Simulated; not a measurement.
# N on Pb(110): the work function

The potential energy of an electron, averaged over planes parallel to the surface, for a clean slab of Pb(110) and one with N on its upper face (LDA). Zero is each slab's Fermi level.

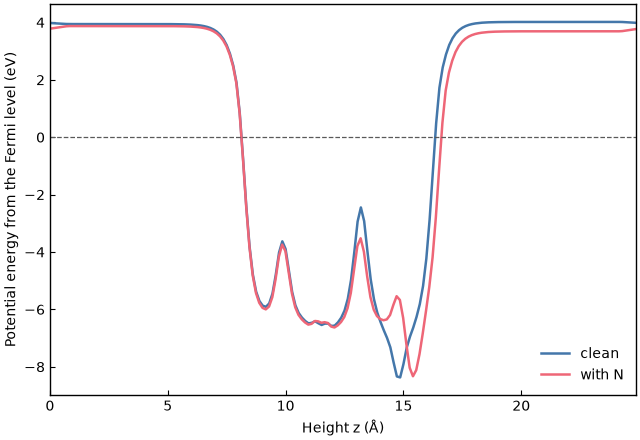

There is one N atom to 34.7 Å² of surface. N lowers the work function of the covered face from 4.02 to 3.69 eV; the bare lower face of the same slab stays at 3.87 eV. A drop means that the layer carries a dipole with its positive end outwards, of 0.06 e Å for each adsorbate. The slopes at the cell's edges are the counter-step of the dipole correction.

Values given without a source come from calculations.

Measured cost of the runs behind these results (LDA, cutoff 420 eV), all on 8 threads of Intel Xeon Platinum 8175M at 2.50GHz (Skylake/Cascade Lake), shared host:

| run | formula | atoms | k-mesh | wall time |
| --- | --- | --- | --- | --- |
| relaxation of atoms | Pb | 5 | 6×9×1 | 27 s |
| relaxation of atoms and DOS | Pb10N | 22 | 3×5×1 | 4.7 min |
